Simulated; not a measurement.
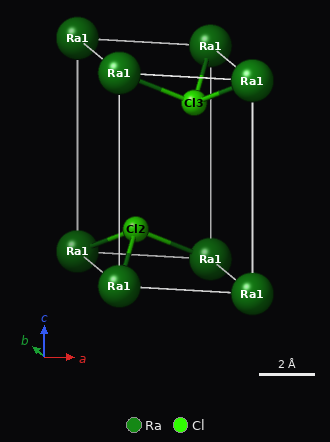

*The input geometry (ball-and-stick view of the cell of the calculation, seen slightly off an axis; atoms are numbered from 1 in the order of the input).*

Single-point calculation of RaCl$_{2}$

RaCl$_{2}$ (P-3m1, 3 atoms in the cell), computed with DFT HSE06, scalar-relativistic, plane waves, PAW (unnamed code).

The structure was built on a prototype by a generator; it need not be a known phase. The run did not end well. Figures and captions count atoms from 1; the log counts them from 0 in places.

Input file:
```yaml
crystal:
  lattice:
    - [4.9676886488, -1.0e-10, 0.0]
    - [-2.4838443243, 4.302144568, 0.0]
    - [0.0, 0.0, 8.0835067348]
  atoms:
    - { symbol: Ra, position: [0.0, 0.0, 0.0] }
    - { symbol: Cl, position: [0.3333333333, 0.6666666667, 0.170207368] }
    - { symbol: Cl, position: [0.6666666667, 0.3333333333, 0.829792632] }
basis:
  ecutwfc: 600
  ecutrho_ratio: 5
kpoints:
  mp_grid: { grid: [4, 4, 2] }
hamiltonian:
  xc: hse06
scf:
  occupations: { method: gaussian, width: 0.05 }
output:
  forces: true
  stress: true
  eigenvalues: true
  populations: true
  write_density: true
  write_potential: true
  elf: true
  volumetric_format: npy
```

Run as:
```bash
dft run input.yaml --threads 2 --pin off --max-ram 3072MiB --backend cpu --events-out ev --progress --plain --runs-dir out
```

Log:
```
Warning: output.stress: scf.convergence.dr2_threshold = 1e-7 eV (the SCF's general default) is looser than the 3e-10 eV advised for a printed stress (1e-10 eV for each atom of the cell: 3). What an SCF threshold leaves in a stress goes as its square root, and in the free energy as the threshold itself, and one threshold admits the most on a small cell: of the crystals measured, under no hybrid functional and no lock of the moments, on runs that ended without the residual-converged pass, on stresses that held no estimate of that error, the worst erred by over 100 MPa in a component at 1e-7 eV an atom and by under 5 at 1e-10. Set scf.convergence.dr2_threshold to 3e-10 eV or tighter. The threshold is an SCF's pass mark: one that does not reach it within its budget of iterations ends unconverged, or closes short of it on a stop that the run arms, and scf.convergence.dr2_threshold's page says what that costs each kind of run
Warning: output.stress: scf.exx.energy_threshold = 1e-6 eV is looser than the 3e-8 eV advised for a stress under a hybrid functional (1e-8 eV for each atom of the cell: 3). Every SCF of the exchange loop can meet its threshold on dr2 while the loop round them stops early: no threshold on dr2 bounds what that leaves in the stress. Set scf.exx.energy_threshold to 3e-8 eV or tighter. The threshold is the loop's pass mark: a loop that does not reach it within its budget of cycles ends unconverged, and scf.exx.energy_threshold's page has the law
Engine: dft, aarch64-unknown-linux-gnu
Pseudopotentials: kind: paw
Pseudopotential: Ra, paw, valence charge 20, recommended cutoff 540 eV (normal), Ra.paw
Pseudopotential: Cl, paw, valence charge 7, recommended cutoff 420 eV (normal), Cl.paw
Functional definition: HSE06
  parameter a = 0.25
  parameter omega = 0.11/bohr
  exchange = pbe_x - a*pbe_x_sr(omega) + a*exact_x_sr(omega)
  correlation = pbe_c
Crystal: 3 atoms, lattice volume = 172.758 Å³
Basis set: ecut = 600 eV, 5721 PW (Γ), exchange–correlation on 90×90×150 points (8 copies of the dense FFT grid, shifted against one another)
Bands: 21, of which v1, the nominal top of the filled ones, is band 17 counted from 1 (16 counted from 0)
Symmetry: 12 space group operations
Space group: P-3m1 (ITA 164), of the structure as read, at distance tolerance 5.6e-5 Å
k-points: 8 of 32
Non-local potential: Ra, projectors of the file, l = 0: 3, l = 1: 3, l = 2: 3, l = 3: 3
Non-local potential: Cl, projectors of the file, l = 0: 2, l = 1: 2, l = 2: 2
PAW form: soft (Blöchl's): semilocal exchange-correlation on the pseudo side does not see the compensation charge
PAW frozen core: Ra, regenerated for the run's functional, and the local potential with it (the file was generated under x = pbe(κ = 0.804, μ = 0.2195149727645171), c = pbe(β = 0.06672455060314922))
PAW frozen core: Cl, regenerated for the run's functional, and the local potential with it (the file was generated under x = pbe(κ = 0.804, μ = 0.2195149727645171), c = pbe(β = 0.06672455060314922))
PAW one-centre angular grid: Ra, 590 points (default); XC on 64 Gauss nodes
PAW one-centre angular grid: Cl, 110 points (default); XC on 64 Gauss nodes
Initial density: superposition of atomic densities (neutral atoms: chi_scale 0, normalization atom)
Initial wavefunctions: pseudopotential atomic-orbital guess
Functional: x = pbe(κ = 0.804, μ = 0.2195149727645171), c = pbe(β = 0.06672455060314922), warm-up for x = pbe(κ = 0.804, μ = 0.2195149727645171) + 0.25 (exact − pbe) at short range (hse, ω = 0.20786987370883472 Å⁻¹), c = pbe(β = 0.06672455060314922); HSE06 as pw.x's `hse` composes it (authors' and Libxc's form: `xc: wpbeh`)
SCF iter   1: F=—  HF=-17524.906122 eV  |F-HF|=—  |Δ(HF+E_count)|=         —  Δρ=2.32e-2  dr2=2.25e0  ethr=1.00e-1  ⟨swp⟩=8.1  Hψ=512  notcnv=0
preconditioner: auto → none  [insulator: Δε(μ)=6.062 eV  Ē_g=12.342 eV  σ=0.050 eV  W_gap=1.00  n_scr=22 (ndim 8)  ℏωp=13.3 eV  f_vac=0.331  D(μ)=0.00/eV (n_scr^D=0)]
SCF iter   2: F=—  HF=-17524.414257 eV  |F-HF|=—  |Δ(HF+E_count)|=   4.92e-1  Δρ=1.19e-2  dr2=2.28e-1  ethr=6.63e-3  ⟨swp⟩=5.6  Hψ=496  notcnv=0  defer=4
SCF iter   3: F=—  HF=-17524.405160 eV  |F-HF|=—  |Δ(HF+E_count)|=   9.10e-3  Δρ=4.09e-3  dr2=3.45e-2  ethr=6.71e-4  ⟨swp⟩=5.1  Hψ=450  notcnv=0  defer=4
iter 4 solved again at ethr=7.88e-6 eV; its pass at ethr=1.01e-4 eV (dr2=2.68e-3 eV) is discarded
SCF iter   4: F=—  HF=-17524.419647 eV  |F-HF|=—  |Δ(HF+E_count)|=   1.45e-2  Δρ=1.10e-3  dr2=2.70e-3  ethr=7.88e-6  ⟨swp⟩=2.9  Hψ=771  notcnv=0  defer=3
SCF iter   5: F=-17524.420300 eV  HF=-17524.420274 eV  |F-HF|=2.52e-5  |Δ(HF+E_count)|=   6.28e-4  Δρ=2.60e-4  dr2=6.92e-5  ethr=7.88e-6  ⟨swp⟩=4.0  Hψ=405  notcnv=0  defer=3
SCF 1 stopped early in 5 iterations: F = -17524.420300 eV  dr2 = 6.92e-5
  greatest PAW one-centre occupation: 0.994 electrons in one spin orbital (limit 2), on the Ra atom at site 0 (counted from 0), in its partial waves of l = 2
Initial density: handed on by an earlier stage of this run
Initial wavefunctions: those handed on with the density
Functional: x = pbe(κ = 0.804, μ = 0.2195149727645171) + 0.25 (exact − pbe) at short range (hse, ω = 0.20786987370883472 Å⁻¹), c = pbe(β = 0.06672455060314922); HSE06 as pw.x's `hse` composes it (authors' and Libxc's form: `xc: wpbeh`)
Exchange kernel: α = 0.2500, screened, ω = 0.2079 Å⁻¹, Wigner–Seitz truncation, v(0) = 1041.5508 eV·Å³, q-mesh 4×4×2, nearest image of the exchange supercell L = 16.17 Å, pair-density grid 24×24×40, without the augmentation charges, whose exchange is taken in its separable form (sized by the pseudopotential files, 36×36×72 at the most), smooth part of the exact exchange by density-matrix convolution
Frozen-core exchange: fock
SCF iter   1: F=—  HF=-17528.298680 eV  |F-HF|=—  |Δ(HF+E_count)|=         —  Δρ=2.37e-3  dr2=8.71e-3  ethr=2.04e-6  ⟨swp⟩=12.0  Hψ=890  notcnv=1
preconditioner: auto → none  [insulator: Δε(μ)=6.338 eV  Ē_g=13.319 eV  σ=0.050 eV  W_gap=1.00  n_scr=22 (ndim 8)  ℏωp=13.3 eV  f_vac=0.419  D(μ)=0.00/eV (n_scr^D=0)]
SCF iter   2: F=—  HF=-17528.295774 eV  |F-HF|=—  |Δ(HF+E_count)|=   2.91e-3  Δρ=8.11e-4  dr2=8.12e-4  ethr=2.04e-6  ⟨swp⟩=4.0  Hψ=456  notcnv=0
SCF iter   3: F=—  HF=-17528.299828 eV  |F-HF|=—  |Δ(HF+E_count)|=   4.05e-3  Δρ=2.54e-4  dr2=9.46e-5  ethr=1.43e-6  ⟨swp⟩=4.9  Hψ=496  notcnv=0
SCF iter   4: F=—  HF=-17528.299805 eV  |F-HF|=—  |Δ(HF+E_count)|=   2.27e-5  Δρ=3.31e-5  dr2=4.21e-6  ethr=2.61e-7  ⟨swp⟩=3.0  Hψ=350  notcnv=0
SCF iter   5: F=-17528.299849 eV  HF=-17528.299849 eV  |F-HF|=1.94e-7  |Δ(HF+E_count)|=   4.44e-5  Δρ=2.16e-5  dr2=6.73e-7  ethr=3.27e-9  ⟨swp⟩=5.8  Hψ=682  notcnv=0  defer=3
SCF 2 stopped early in 5 iterations: F = -17528.299849 eV  dr2 = 6.73e-7
  Residual-converged pass: ⟨swp⟩=3.5  Hψ=431  notcnv=0  max |occ|·‖R‖ = 6.5e-6 eV (tolerance 6.7e-6 eV)  dr2=6.70e-7  dr2_onsite=5.28e-9  max |Δocc| = 0.0e0
hybrid outer 1: dexx = +4.736e-3 eV, tail = 5.51e-6 eV
Exchange kernel: α = 0.2500, screened, ω = 0.2079 Å⁻¹, Wigner–Seitz truncation, v(0) = 1041.5508 eV·Å³, q-mesh 4×4×2, nearest image of the exchange supercell L = 16.17 Å, pair-density grid 24×24×40, without the augmentation charges, whose exchange is taken in its separable form (sized by the pseudopotential files, 36×36×72 at the most), smooth part of the exact exchange by density-matrix convolution
Frozen-core exchange: fock
SCF iter   1: F=—  HF=-17528.299883 eV  |F-HF|=—  |Δ(HF+E_count)|=         —  Δρ=1.04e-5  dr2=6.81e-8  ethr=8.10e-8  ⟨swp⟩=8.4  Hψ=469  notcnv=0
preconditioner: auto → none  [insulator: Δε(μ)=6.303 eV  Ē_g=13.296 eV  σ=0.050 eV  W_gap=1.00  n_scr=22 (ndim 8)  ℏωp=13.3 eV  f_vac=0.425  D(μ)=0.00/eV (n_scr^D=0)]
SCF iter   2: F=—  HF=-17528.299883 eV  |F-HF|=—  |Δ(HF+E_count)|=   5.68e-8  Δρ=4.49e-6  dr2=9.48e-9  ethr=1.88e-10  ⟨swp⟩=4.6  Hψ=550  notcnv=0  defer=5
SCF iter   3: F=-17528.299883 eV  HF=-17528.299883 eV  |F-HF|=1.01e-9  |Δ(HF+E_count)|=   1.10e-9  Δρ=2.28e-6  dr2=2.00e-9  ethr=2.50e-11  ⟨swp⟩=3.2  Hψ=352  notcnv=0  defer=7
SCF 3 converged in 3 iterations: F = -17528.299883 eV  dr2 = 2.00e-9
```

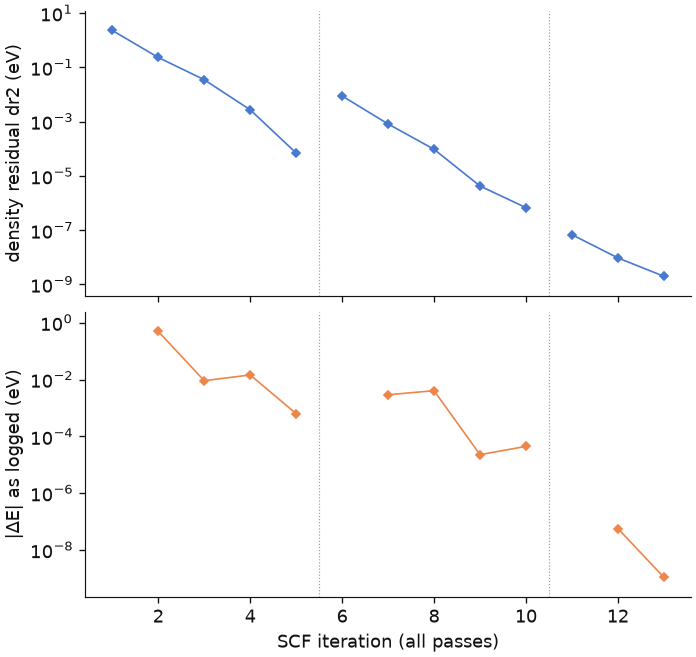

*Convergence of the self-consistent field: density residual dr2 and size of the energy change against the SCF iteration. The run starts with a semilocal functional; after that each stretch between dotted lines is one SCF of the hybrid functional between two exact rebuilds of the exchange operator by the outer loop. Early passes are stopped at a loose threshold.*

The passes take 5, 5 and 3 iterations.

```
  Residual-converged pass: ⟨swp⟩=4.0  Hψ=535  notcnv=0  max |occ|·‖R‖ = 5.2e-7 eV (tolerance 5.4e-7 eV)  dr2=1.96e-9  dr2_onsite=6.53e-11  max |Δocc| = 0.0e0
```

Outcome:

```json
{"quantity": "outcome", "value": "stopped at the time limit"}
{"quantity": "space group (tolerance 0.01 Å)", "value": "P-3m1 (164)"}
{"quantity": "hardware", "value": "2 threads of Arm Neoverse N1, 98 GiB of memory available, shared host"}
{"quantity": "wall time", "value": "18 min (CPU time 36 min)"}
{"quantity": "peak memory", "value": "1.4 GiB"}
```

What went wrong:

The run was cut off by its time limit, so the output is incomplete. Warnings of the run: the exchange loop's threshold is looser than advised for the stress; the SCF threshold is looser than advised for the printed stress.
